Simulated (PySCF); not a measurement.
**GeO (SMILES [O]=[Ge]): CCSD(T)/cc-pVTZ**

Aim: the vertical ionisation energy of GeO at CCSD(T)/cc-pVTZ, from 2 runs. 

The calculation is run with PySCF 2.14.0.

9 further runs of the same task are left out: 4 that didn't finish, 5 set aside as unsound or not needed.

### Step 1. The structure to begin with

GeO: 2 atoms, total charge 0, spin state singlet. As SMILES, `[O]=[Ge]`. The shape comes from GFN2-xTB, which is rough for such elements, and wasn't checked as a minimum.

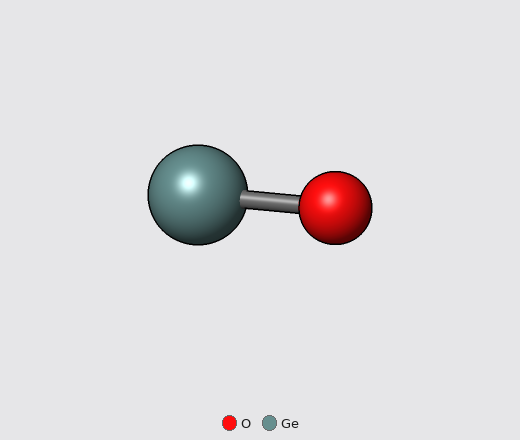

Viewed from a chosen angle; oxygen red, germanium teal.

### Step 2. The energy at CCSD(T)/cc-pVTZ

The input, run.py:

```python
# GeO
from pyscf import gto, cc

mol = gto.Mole()
mol.atom = [
    ('O', (0.000000, 0.000000, 0.000000)),
    ('Ge', (0.000000, 0.000000, 1.576490)),
]
mol.spin = 0
mol.basis = 'cc-pvtz'
mol.verbose = 3
mol.max_memory = 1860
mol.build()

myscf = mol.RHF()
myscf.conv_tol = 1e-10
myscf.kernel()
if not myscf.converged:
    myscf = myscf.newton().run(myscf.mo_coeff, myscf.mo_occ)

mycc = cc.CCSD(myscf, frozen=10)
mycc.kernel()
e_t = mycc.ccsd_t()
e_final = mycc.e_tot + e_t
print('E(%s) = %.9f' % ('CCSD(T)', e_final))
```

Launch:

```console
$ OMP_NUM_THREADS=1 python run.py
```

What it wrote:

```text
converged SCF energy = -2150.28832674915
E(CCSD) = -2150.694162964952  E_corr = -0.4058362157991056
CCSD(T) correction = -0.0230499907496029
E(CCSD(T)) = -2150.717212956
```

Wall time 10 s (1 thread of Arm Neoverse V2, shared host); peak memory 0.25 GiB.

### Step 3. The doublet cation

The input, run.py:

```python
from pyscf import gto, scf, cc

mol = gto.M(
    atom='O 0.000000 0.000000 0.000000; Ge 0.000000 0.000000 1.576490',
    spin=1,
    verbose=3,
    basis='cc-pvtz',
    charge=1,
    max_memory=1860,
)

myscf = scf.UHF(mol)
myscf.conv_tol = 1e-10
myscf.kernel()
if not myscf.converged:
    myscf = myscf.newton().run(myscf.mo_coeff, myscf.mo_occ)

mycc = cc.CCSD(myscf, frozen=10)
mycc.kernel()
e_t = mycc.ccsd_t()
e_final = mycc.e_tot + e_t
print('E(%s) = %.9f' % ('CCSD(T)', e_final))
```

Launch:

```console
$ OMP_NUM_THREADS=1 python run.py
```

What it wrote:

```text
converged SCF energy = -2149.92981341983  <S^2> = 0.79450977  2S+1 = 2.0440252
E(UCCSD) = -2150.290071598766  E_corr = -0.3602581789359171
UCCSD(T) correction = -0.0189322177648158
E(CCSD(T)) = -2150.309003817
```

Run time: 45 s. Hardware: 1 thread of Arm Neoverse V2, shared host; peak memory 0.81 GiB.

### Step 4. Summary of results

Level: CCSD(T)/cc-pVTZ, 10 core orbitals frozen.

| quantity | value |
| --- | --- |
| singlet GeO: total energy | -2150.71721 Eh |
| singlet GeO: dipole moment (Hartree–Fock density) | 3.76 D |
| singlet GeO: HOMO energy (Hartree–Fock orbitals) | -11.52 eV |
| singlet GeO: LUMO energy (Hartree–Fock orbitals) | 1.03 eV |
| singlet GeO: HOMO–LUMO gap (Hartree–Fock orbitals) | 12.56 eV |
| singlet GeO: correlation energy (10 core orbitals frozen) | -428.9 mEh |
| singlet GeO: (T) correction | -23.05 mEh |
| singlet GeO: T1 diagnostic | 0.023 |
| doublet cation: total energy | -2150.30900 Eh |
| doublet cation: HOMO energy (Hartree–Fock orbitals) (highest over α and β) | -20.88 eV |
| doublet cation: LUMO energy (Hartree–Fock orbitals) (lowest over α and β) | -7.75 eV |
| doublet cation: correlation energy (10 core orbitals frozen) | -379.2 mEh |
| doublet cation: (T) correction | -18.93 mEh |
| doublet cation: ⟨S²⟩ of the reference determinant | 0.795 |
| doublet cation: T1 diagnostic | 0.047 |
| vertical ionisation energy (to the doublet cation) | 11.108 eV |

The vertical ionisation energy comes to 11.11 eV (1072 kJ/mol). The T1 diagnostic (singlet GeO) of 0.023 is above the customary mark for such species, so a single reference may not serve. The triples (singlet GeO) make up 5.4 % of the correlation energy. The T1 diagnostic (doublet cation) of 0.047 is above the customary mark for such species, so a single reference may not serve. The triples (doublet cation) make up 5.0 % of the correlation energy.
